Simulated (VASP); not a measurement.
# Potential calculation, with input and output: SrTiO$_{3}$ (part 1 of 2)

System: SrTiO$_{3}$ (5 atoms in the cell).
Method: Kohn-Sham DFT of a periodic cell, PBEsol, VASP PAW PBE potentials, recommended, no spin polarisation (VASP 6.6.1).

The structure was built on a prototype by a generator; it need not be a known phase.

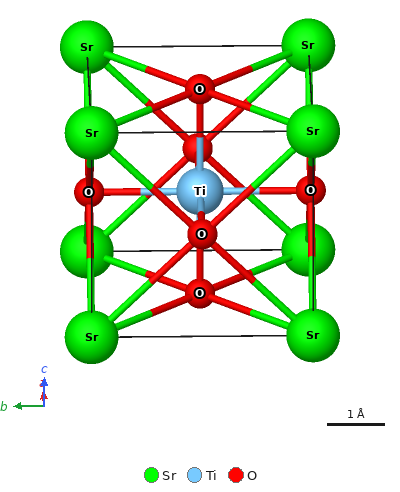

**Figure 1.** The structure as given in the input (ball-and-stick view of the cell of the calculation, seen at an oblique angle).

INCAR:
```
PREC     = Accurate       # precision mode
ENCUT    = 520            # plane-wave cutoff, eV
EDIFF    = 1E-6           # SCF threshold, eV
ISMEAR   = 0              # smearing method
SIGMA    = 0.02           # smearing width, eV
LREAL    = False          # projectors in reciprocal space
LASPH    = True           # aspherical terms in the spheres
NELM     = 60             # most SCF steps
ALGO     = Normal         # electronic algorithm
ISIF     = 2              # what is computed and relaxed
LWAVE    = False          # write WAVECAR
LCHARG   = True           # write CHGCAR
GGA      = PS             # functional
LVHAR    = True         
KPAR     = 2
```

KPOINTS:
```
regular mesh
0
Gamma
  8 8 8
```

POSCAR:
```
SrTiO3                                  
1.0
    3.8947817624      0.0000000000     -0.0000000000
   -0.0000000000      3.8947817624     -0.0000000000
    0.0000000000      0.0000000000      3.8947817624
  Sr              Ti              O             
     1     1     3
Direct
     0.0000000000000000    0.0000000000000000    0.0000000000000000
     0.5000000000000000    0.5000000000000000    0.5000000000000000
     0.5000000000000000    0.5000000000000000    0.0000000000000000
     0.0000000000000000    0.5000000000000000    0.5000000000000000
     0.5000000000000000    0.0000000000000000    0.5000000000000000
```

Run on 2 threads of AMD EPYC (Zen 5), 64 GiB of memory available, shared host.

Run as:
```bash
cat potpaw_PBE.64/Sr_sv/POTCAR potpaw_PBE.64/Ti_sv/POTCAR potpaw_PBE.64/O/POTCAR > POTCAR
mpirun -np 2 vasp_std > vasp.out
```

OSZICAR:
```
N       E                     dE             d eps       ncg     rms          rms(c)
DAV:   1     0.442661568118E+03    0.44266E+03   -0.21874E+04  1680   0.186E+03
DAV:   2    -0.455522785076E+01   -0.44722E+03   -0.43920E+03  2032   0.499E+02
DAV:   3    -0.496599464249E+02   -0.45105E+02   -0.44476E+02  2488   0.147E+02
DAV:   4    -0.515530471115E+02   -0.18931E+01   -0.18926E+01  2336   0.275E+01
DAV:   5    -0.516227317120E+02   -0.69685E-01   -0.69679E-01  2360   0.418E+00    0.271E+01
DAV:   6    -0.420738761283E+02    0.95489E+01   -0.61438E+01  2512   0.742E+01    0.169E+01
DAV:   7    -0.420908781753E+02   -0.17002E-01   -0.81187E+00  2032   0.220E+01    0.110E+01
DAV:   8    -0.421468065610E+02   -0.55928E-01   -0.21525E+00  2176   0.161E+01    0.351E+00
DAV:   9    -0.420211014810E+02    0.12571E+00   -0.59030E-01  2016   0.801E+00    0.948E-01
DAV:  10    -0.420264714536E+02   -0.53700E-02   -0.14707E-01  2272   0.269E+00    0.856E-01
DAV:  11    -0.420165314069E+02    0.99400E-02   -0.80954E-02  2424   0.225E+00    0.186E-01
DAV:  12    -0.420163162912E+02    0.21512E-03   -0.33970E-03  2144   0.656E-01    0.621E-02
DAV:  13    -0.420163336983E+02   -0.17407E-04   -0.20827E-04  2520   0.139E-01    0.387E-02
DAV:  14    -0.420163327698E+02    0.92847E-06   -0.93445E-05  2440   0.912E-02    0.156E-02
DAV:  15    -0.420163298591E+02    0.29107E-05   -0.25042E-05  2184   0.498E-02    0.543E-03
DAV:  16    -0.420163303405E+02   -0.48140E-06   -0.26442E-06  1472   0.170E-02
   1 F= -.42016330E+02 E0= -.42016330E+02  d E =-.161354E-40
```

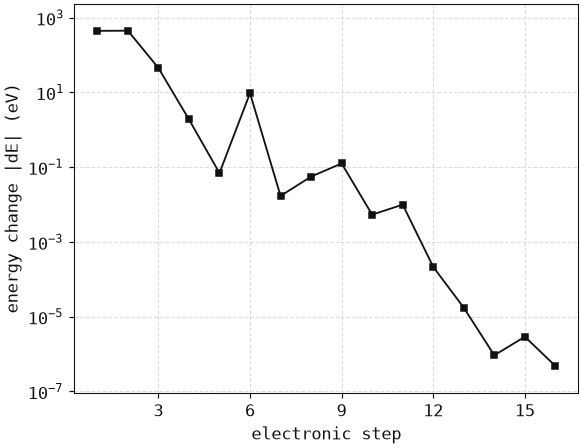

**Figure 2.** Convergence of the self-consistent field: energy change |dE| against the electronic step. It takes 16 electronic steps. The density is held fixed in the first few steps, and dE rises again when its update begins.

Parts of OUTCAR:
```
PREC = Accurate
   ENCUT = 520
   EDIFF = 1E-6
   ISMEAR = 0
   LREAL = False
   LASPH = True
   NELM = 60
   ISIF = 2
   GGA = PS

 ion  position               nearest neighbor table
   1  0.000  0.000  0.000-   3 2.75   4 2.75   5 2.75   4 2.75   5 2.75   3 2.75   4 2.75   4 2.75
                             3 2.75   5 2.75   5 2.75   3 2.75   2 3.37   2 3.37   2 3.37   2 3.37
   2  0.500  0.500  0.500-   3 1.95   4 1.95   5 1.95   3 1.95   5 1.95   4 1.95   1 3.37   1 3.37
                             1 3.37   1 3.37   1 3.37   1 3.37   1 3.37   1 3.37
   3  0.500  0.500  0.000-   2 1.95   2 1.95   1 2.75   1 2.75   1 2.75   1 2.75
   4  0.000  0.500  0.500-   2 1.95   2 1.95   1 2.75   1 2.75   1 2.75   1 2.75
   5  0.500  0.000  0.500-   2 1.95   2 1.95   1 2.75   1 2.75   1 2.75   1 2.75

  LATTYP: Found a simple cubic cell.
 ALAT       =     3.8947817624

  Lattice vectors:

 A1 = (   3.8947817624,   0.0000000000,   0.0000000000)
 A2 = (   0.0000000000,   3.8947817624,   0.0000000000)
 A3 = (   0.0000000000,   0.0000000000,   3.8947817624)

Analysis of symmetry for initial positions (statically):
=====================================================================
 Subroutine PRICEL returns:
 Original cell was already a primitive cell.

 Routine SETGRP: Setting up the symmetry group for a
 simple cubic supercell.

 Subroutine GETGRP returns: Found 48 space group operations
 (whereof 48 operations were pure point group operations)
 out of a pool of 48 trial point group operations.

The static configuration has the point symmetry O_h .

Analysis of symmetry for dynamics (positions and initial velocities):
=====================================================================
 Subroutine PRICEL returns:
 Original cell was already a primitive cell.

 Routine SETGRP: Setting up the symmetry group for a
 simple cubic supercell.

 Subroutine GETGRP returns: Found 48 space group operations
 (whereof 48 operations were pure point group operations)
 out of a pool of 48 trial point group operations.

The dynamic configuration has the point symmetry O_h .

 Subroutine INISYM returns: Found 48 space group operations
 (whereof 48 operations are pure point group operations),
 and found     1 'primitive' translations

----------------------------------------------------------------------------------------

                                     Primitive cell

  volume of cell :      59.0812

  direct lattice vectors                    reciprocal lattice vectors
     3.894781762  0.000000000  0.000000000     0.256753795  0.000000000  0.000000000
     0.000000000  3.894781762  0.000000000     0.000000000  0.256753795  0.000000000
     0.000000000  0.000000000  3.894781762     0.000000000  0.000000000  0.256753795

  length of vectors
     3.894781762  3.894781762  3.894781762     0.256753795  0.256753795  0.256753795

  position of ions in fractional coordinates (direct lattice)
     0.000000000  0.000000000  0.000000000
     0.500000000  0.500000000  0.500000000
     0.500000000  0.500000000  0.000000000
     0.000000000  0.500000000  0.500000000
     0.500000000  0.000000000  0.500000000

  ion indices of the primitive-cell ions
   primitive index   ion index
                 1           1
                 2           2
                 3           3
                 4           4
                 5           5

----------------------------------------------------------------------------------------

 KPOINTS: regular mesh

Automatic generation of k-mesh.
 Grid dimensions read from file:
 generate k-points for:    8    8    8

 Generating k-lattice:

  Cartesian coordinates                     Fractional coordinates (reciprocal lattice)
     0.032094224  0.000000000  0.000000000     0.125000000  0.000000000  0.000000000
     0.000000000  0.032094224  0.000000000     0.000000000  0.125000000  0.000000000
     0.000000000  0.000000000  0.032094224     0.000000000  0.000000000  0.125000000

  Length of vectors
     0.032094224  0.032094224  0.032094224

  Shift w.r.t. Gamma in fractional coordinates (k-lattice)
     0.000000000  0.000000000  0.000000000

 Subroutine IBZKPT returns following result:
 ===========================================

 Found     35 irreducible k-points:

 Following reciprocal coordinates:
            Coordinates               Weight
  0.000000  0.000000  0.000000      1.000000
  0.125000  0.000000  0.000000      6.000000
  0.250000  0.000000  0.000000      6.000000
  0.375000  0.000000  0.000000      6.000000
  0.500000  0.000000  0.000000      3.000000
  0.125000  0.125000  0.000000     12.000000
  0.250000  0.125000  0.000000     24.000000
  0.375000  0.125000  0.000000     24.000000
  0.500000  0.125000  0.000000     12.000000
  0.250000  0.250000  0.000000     12.000000
  0.375000  0.250000  0.000000     24.000000
  0.500000  0.250000  0.000000     12.000000
  0.375000  0.375000  0.000000     12.000000
  0.500000  0.375000  0.000000     12.000000
  0.500000  0.500000  0.000000      3.000000
  0.125000  0.125000  0.125000      8.000000
  0.250000  0.125000  0.125000     24.000000
  0.375000  0.125000  0.125000     24.000000
  0.500000  0.125000  0.125000     12.000000
  0.250000  0.250000  0.125000     24.000000
  0.375000  0.250000  0.125000     48.000000
  0.500000  0.250000  0.125000     24.000000
  0.375000  0.375000  0.125000     24.000000
  0.500000  0.375000  0.125000     24.000000
 [... further k-points ...]
   k-points           NKPTS =     35   k-points in BZ     NKDIM =     35   number of bands    NBANDS=     24
   number of dos      NEDOS =    301   number of ions     NIONS =      5
   total plane-waves  NPLWV =  27000
   dimension x,y,z NGX =    30 NGY =   30 NGZ =   30
   dimension x,y,z NGXF=    60 NGYF=   60 NGZF=   60
   ions per type =               1   1   3
   NGX,Y,Z   is equivalent  to a cutoff of  12.81, 12.81, 12.81 a.u.
   NGXF,Y,Z  is equivalent  to a cutoff of  25.61, 25.61, 25.61 a.u.
 SYSTEM =  unknown system
   PREC   = accura    normal or accurate (medium, high low for compatibility)
   ISTART =      0    job   : 0-new  1-cont  2-samecut
   ICHARG =      2    charge: 1-file 2-atom 10-const
   ISPIN  =      1    spin polarized calculation?
   LNONCOLLINEAR =      F non collinear calculations
   LSORBIT =      F    spin-orbit coupling
   LASPH  =      T    aspherical Exc in radial PAW
   ENCUT  =  520.0 eV  38.22 Ry    6.18 a.u.   7.24  7.24  7.24*2*pi/ulx,y,z
   NELM   =     60;   NELMIN=  2; NELMDL= -5     # of ELM steps
   EDIFF  = 0.1E-05   stopping-criterion for ELM
   LREAL  =      F    real-space projection
   EDIFFG = 0.1E-04   stopping-criterion for IOM
   NSW    =      0    number of steps for IOM
   IBRION =     -1    ionic relax: 0-MD 1-quasi-New 2-CG
   NFREE  =      0    steps in history (QN), initial steepest desc. (CG)
   ISIF   =      2    stress and relaxation
   ISYM   =      2    0-nonsym 1-usesym 2-fastsym
   POTIM  = 0.5000    time-step for ionic-motion
   TEBEG  =    0.0;   TEEND  =   0.0 temperature during run
   PSTRESS=    0.0 pullay stress
   NELECT =      40.0000    total number of electrons
   NUPDOWN=      -1.0000    fix difference up-down
   EMIN   =  10.00;   EMAX   =-10.00  energy-range for DOS
   EFERMI =   0.00;   METHOD = LEGACY
   ISMEAR =     0;   SIGMA  =   0.02  broadening in eV -4-tet -1-fermi 0-gaus
   EFERMI_NEDOS =   21; number of points for ismear=-14 and -15
   IALGO  =     38    algorithm
   IMIX   =      4    mixing-type and parameters
     AMIX     =   0.40;   BMIX     =  1.00
     AMIX_MAG =   1.60;   BMIX_MAG =  1.00
  volume/ion in A,a.u.               =      11.82        79.74
  Fermi-wavevector in a.u.,A,eV,Ry     =   1.437513  2.716505 28.115662  2.066443
  Thomas-Fermi vector in A             =   2.556582
   LORBIT       =      0    0 simple, 1 ext, 2 COOP (PROOUT), +10 PAW based schemes
   GGA     = PS    functional components
   LHFCALC =     F    Hartree Fock is set to
```

The VASP run behind this (5 atoms in its input) needed 13 s of wall time on 2 MPI ranks of AMD EPYC 9R45 (Zen 5). The machine was shared with other jobs, which can slow a run.
